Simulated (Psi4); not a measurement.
**Run report: GaNH₃, single-point calculation (part 1 of 2)**

System: GaNH₃, multiplicity 2.
Method: B3LYP/def2-SVP, UKS, dispersion D3(BJ) (Psi4 1.11).

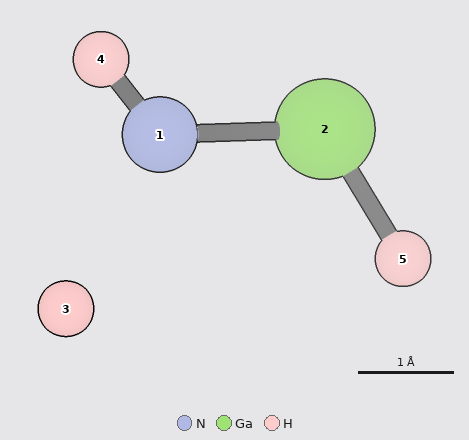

Fig. 1: The input geometry (ball-and-stick view, seen at a tilt; atoms are numbered from 1 in the order of the input). Sticks mark near contacts. Bond lengths as drawn: Ga–H 1.59 Å, Ga–N 1.83 Å and H–N 1.01 Å.

The input (gah3n.in)
```
memory 1600 mb

molecule {
  0 2
  N
  Ga 1 1.825229
  H 1 2.2177 2 123.79517
  H 1 1.005722 2 124.30823 3 179.9997
  H 2 1.594126 1 116.86458 4 -179.93664
  symmetry c1
}

set {
  basis def2-SVP
  reference uks
}

set reference uhf
set stability_analysis follow
set max_attempts 5
energy("scf")
set reference uks
set stability_analysis none
set guess read
set guess_mix false

energy_value, wavefunction = energy("b3lyp-d3(bj)", return_wfn=True)
print_variables()
```

Run as:
```bash
psi4 gah3n.in gah3n.out -n 1
```

What the program printed
```
Psi4 1.11 release

   => Loading Basis Set <=

    Name: DEF2-SVP
    Role: ORBITAL
    Keyword: BASIS

         ---------------------------------------------------------
                                   SCF
                              UHF Reference
                        1 Threads,   1525 MiB Core
         ---------------------------------------------------------

  ==> Geometry <==

    Molecular point group: c1
    Full point group: C1

    Geometry (in Angstrom), charge = 0, multiplicity = 2:

       Center              X                  Y                   Z               Mass
    ------------   -----------------  -----------------  -----------------  -----------------
         N            0.000018475671    -0.028543395059    -1.472400674147    14.003074004430
         GA           0.000018475671    -0.028543395059     0.352828325853    68.925573500000
         H            0.000018475671     1.814434855805    -2.705942103059     1.007825032230
         H            0.000022825436    -0.859287207027    -2.039270553522     1.007825032230
         H           -0.001561567399     1.393538950299     1.073187271352     1.007825032230

  Running in c1 symmetry.

  Rotational constants: A =      2.80150  B =      0.32582  C =      0.29187 [cm^-1]
  Rotational constants: A =  83986.89368  B =   9767.79269  C =   8750.13978 [MHz]
  Nuclear repulsion =   91.368749253730897

  Charge       = 0
  Multiplicity = 2
  Electrons    = 41
  Nalpha       = 21
  Nbeta        = 20

  ==> Algorithm <==

  SCF Algorithm Type is DF.
  DIIS enabled.
  MOM disabled.
  Fractional occupation disabled.
  Guess Type is SAD.
  Energy threshold   = 1.00e-06
  Density threshold  = 1.00e-06
  Integral threshold = 1.00e-12

  ==> Primary Basis <==

  Basis Set: DEF2-SVP
    Blend: DEF2-SVP
    Number of shells: 27
    Number of basis functions: 61
    Number of Cartesian functions: 65
    Spherical Harmonics?: true
    Max angular momentum: 2

   => Loading Basis Set <=

    Name: (DEF2-SVP AUX)
    Role: JKFIT
    Keyword: DF_BASIS_SCF

  ==> Integral Setup <==

  DFHelper Memory: AOs need 0.013 GiB; user supplied 1.118 GiB.
  SCF_SUBTYPE=INCORE selected. In-core MEM_DF algorithm will be used.
  Using in-core AOs.

  ==> MemDFJK: Density-Fitted J/K Matrices <==

    J tasked:                   Yes
    K tasked:                   Yes
    wK tasked:                   No
    Memory [MiB]:              1144
    Algorithm:                 Core
    Schwarz Cutoff:           1E-12
    Mask sparsity (%):       1.0750
    Fitting Condition:        1E-10

   => Auxiliary Basis Set <=

  Basis Set: (DEF2-SVP AUX)
    Blend: DEF2-UNIVERSAL-JKFIT
    Number of shells: 103
    Number of basis functions: 397
    Number of Cartesian functions: 524
    Spherical Harmonics?: true
    Max angular momentum: 5

  Minimum eigenvalue in the overlap matrix is 2.4889778205E-02.
  Reciprocal condition number of the overlap matrix is 6.2357185817E-03.
    Using symmetric orthogonalization.

  ==> Pre-Iterations <==

  SCF Guess: Superposition of Atomic Densities via on-the-fly atomic UHF (no occupation information).

   -------------------------
    Irrep   Nso     Nmo
   -------------------------
     A         61      61
   -------------------------
    Total      61      61
   -------------------------

  ==> Iterations <==

                           Total Energy        Delta E     RMS |[F,P]|

   @DF-UHF iter SAD: -1974.02010877483849   -1.97402e+03   0.00000e+00
   @DF-UHF iter   1: -1977.23020925352967   -3.21010e+00   3.71724e-02 DIIS/ADIIS
   @DF-UHF iter   2: -1974.64323096514045    2.58698e+00   6.40447e-02 DIIS/ADIIS
   @DF-UHF iter   3: -1978.86805342820185   -4.22482e+00   3.01643e-03 DIIS/ADIIS
   @DF-UHF iter   4: -1978.90340374078210   -3.53503e-02   1.91211e-03 DIIS/ADIIS
   @DF-UHF iter   5: -1978.92337317560919   -1.99694e-02   1.35459e-03 DIIS/ADIIS
   @DF-UHF iter   6: -1978.94021113949975   -1.68380e-02   1.18471e-03 DIIS/ADIIS
   @DF-UHF iter   7: -1978.95819527648291   -1.79841e-02   1.04698e-03 DIIS/ADIIS
   @DF-UHF iter   8: -1978.98112326989758   -2.29280e-02   6.47107e-04 DIIS/ADIIS
   @DF-UHF iter   9: -1978.98595894159916   -4.83567e-03   6.03842e-04 DIIS/ADIIS
   @DF-UHF iter  10: -1978.99065326409686   -4.69432e-03   3.67072e-04 DIIS/ADIIS
   @DF-UHF iter  11: -1978.99127390924832   -6.20645e-04   1.49215e-04 DIIS/ADIIS
   @DF-UHF iter  12: -1978.99160383253866   -3.29923e-04   7.10482e-05 DIIS
   @DF-UHF iter  13: -1978.99165419709061   -5.03646e-05   1.91707e-05 DIIS
   @DF-UHF iter  14: -1978.99165833931033   -4.14222e-06   9.67354e-06 DIIS
   @DF-UHF iter  15: -1978.99165899539344   -6.56083e-07   7.06015e-06 DIIS
   @DF-UHF iter  16: -1978.99165959182255   -5.96429e-07   3.62011e-06 DIIS
   @DF-UHF iter  17: -1978.99165978242672   -1.90604e-07   1.24741e-06 DIIS
   @DF-UHF iter  18: -1978.99165980773387   -2.53071e-08   5.56057e-07 DIIS
  Energy and wave function converged.

    Wavefunction stable under totally symmetric rotations.
    Lowest totally symmetric eigenvalue: 0.010828
    Lowest UHF->UHF stability eigenvalues:
       A 0.010828

    Stability analysis over.

  ==> Post-Iterations <==

   @Spin Contamination Metric:   7.766868270E-01
   @S^2 Expected:                7.500000000E-01
   @S^2 Observed:                1.526686827E+00
   @S   Expected:                5.000000000E-01
   @S   Observed:                5.000000000E-01

    Orbital Energies [Eh]
    ---------------------

    Alpha Occupied:

       1A   -378.790590     2A    -48.159910     3A    -42.500402
       4A    -42.499440     5A    -42.497278     6A    -15.540570
       7A     -6.402574     8A     -4.497943     9A     -4.496041
      10A     -4.490997    11A     -1.212134    12A     -1.206682
      13A     -1.205165    14A     -1.203434    15A     -1.199278
      16A     -0.974095    17A     -0.613593    18A     -0.494466
      19A     -0.471674    20A     -0.358737    21A     -0.330801

    Alpha Virtual:

      22A      0.062082    23A      0.082517    24A      0.169233
      25A      0.202987    26A      0.231302    27A      0.260478
      28A      0.397720    29A      0.419236    30A      0.491024
      31A      0.494784    32A      0.519445    33A      0.588507
      34A      0.604801    35A      0.648558    36A      0.809572
      37A      0.941471    38A      0.983623    39A      1.094862
      40A      1.095835    41A      1.184434    42A      1.215767
      43A      1.617115    44A      1.633213    45A      1.710804
      46A      1.741851    47A      1.811625    48A      1.904780
      49A      1.982931    50A      2.061133    51A      2.330094
      52A      2.368015    53A      2.384494    54A      2.395756
      55A      2.473950    56A      2.619999    57A      2.722806
      58A      2.786902    59A      2.914289    60A      3.194314
      61A      3.625876

    Beta Occupied:

       1A   -378.788578     2A    -48.158952     3A    -42.500402
       4A    -42.498279     5A    -42.497520     6A    -15.571123
       7A     -6.398170     8A     -4.495655     9A     -4.493499
      10A     -4.489789    11A     -1.217649    12A     -1.205769
      13A     -1.203125    14A     -1.202203    15A     -1.200227
      16A     -1.075741    17A     -0.614912    18A     -0.518143
      19A     -0.454709    20A     -0.422868

    Beta Virtual:

      21A      0.032328    22A      0.082003    23A      0.100505
      24A      0.170522    25A      0.213700    26A      0.251300
      27A      0.262073    28A      0.441999    29A      0.443303
      30A      0.507016    31A      0.527715    32A      0.553021
      33A      0.596997    34A      0.629434    35A      0.797968
      36A      0.812020    37A      0.926421    38A      0.963047
      39A      1.063949    40A      1.064613    41A      1.174600
      42A      1.181748    43A      1.679982    44A      1.734999
      45A      1.763390    46A      1.785798    47A      1.831929
      48A      1.919192    49A      2.020112    50A      2.074537
      51A      2.308564    52A      2.381098    53A      2.392003
      54A      2.398940    55A      2.461116    56A      2.532729
      57A      2.707002    58A      2.733145    59A      2.890097
      60A      3.147891    61A      3.602655

    Final Occupation by Irrep:
              A
    DOCC [    20 ]
    SOCC [     1 ]
    NA   [    21 ]
    NB   [    20 ]

  @DF-UHF Final Energy: -1978.99165980773387

   => Energetics <=

    Nuclear Repulsion Energy =             91.3687492537308970
    One-Electron Energy =               -2942.5677545259050021
    Two-Electron Energy =                 872.2073454644400954
    Total Energy =                      -1978.9916598077338676

  UHF NO Occupations:
  HONO-2 :   19  A 1.9891544
  HONO-1 :   20  A 1.5048171
  HONO-0 :   21  A 1.0000000
  LUNO+0 :   22  A 0.4951829
  LUNO+1 :   23  A 0.0108456
  LUNO+2 :   24  A 0.0027523
  LUNO+3 :   25  A 0.0014184

Computation Completed

Properties will be evaluated at   0.000000,   0.000000,   0.000000 [a0]

Properties computed using the SCF density matrix

 Multipole Moments:

 ------------------------------------------------------------------------------------
     Multipole            Electronic (a.u.)      Nuclear  (a.u.)        Total (a.u.)
 ------------------------------------------------------------------------------------

 L = 1.  Multiply by 2.5417464519 to convert [e a0] to [Debye]
 Dipole X            :          0.0016465           -0.0015462            0.0001003
 Dipole Y            :         -2.9064695            2.3886849           -0.5177847
 Dipole Z            :          6.0736146           -5.7469444            0.3266702
 Magnitude           :                                                    0.6122209

 ------------------------------------------------------------------------------------

	total time  =          2 seconds =       0.03 minutes

   => Loading Basis Set <=

    Name: DEF2-SVP
    Role: ORBITAL
    Keyword: BASIS

   => B3LYP-D3(BJ): Empirical Dispersion <=

        s6 =       1.000000
        s8 =       1.988900
        a1 =       0.398100
        a2 =       4.421100

         ---------------------------------------------------------
                                   SCF
                              UKS Reference
                        1 Threads,   1525 MiB Core
         ---------------------------------------------------------

  ==> Geometry <==

    Molecular point group: c1
    Full point group: C1

    Geometry (in Angstrom), charge = 0, multiplicity = 2:

       Center              X                  Y                   Z               Mass
    ------------   -----------------  -----------------  -----------------  -----------------
         N            0.000018475671    -0.028543395059    -1.472400674147    14.003074004430
         GA           0.000018475671    -0.028543395059     0.352828325853    68.925573500000
         H            0.000018475671     1.814434855805    -2.705942103059     1.007825032230
         H            0.000022825436    -0.859287207027    -2.039270553522     1.007825032230
         H           -0.001561567399     1.393538950299     1.073187271352     1.007825032230

  Running in c1 symmetry.

  Rotational constants: A =      2.80150  B =      0.32582  C =      0.29187 [cm^-1]
  Rotational constants: A =  83986.89368  B =   9767.79269  C =   8750.13978 [MHz]
  Nuclear repulsion =   91.368749253730897

  Charge       = 0
  Multiplicity = 2
  Electrons    = 41
  Nalpha       = 21
  Nbeta        = 20

  ==> Algorithm <==
```

Cost: the Psi4 run behind this (5 atoms in its input) needed 10 s on one thread of Intel Xeon Platinum 8259CL (Skylake/Cascade Lake). The host was shared with other jobs, which can slow a run.
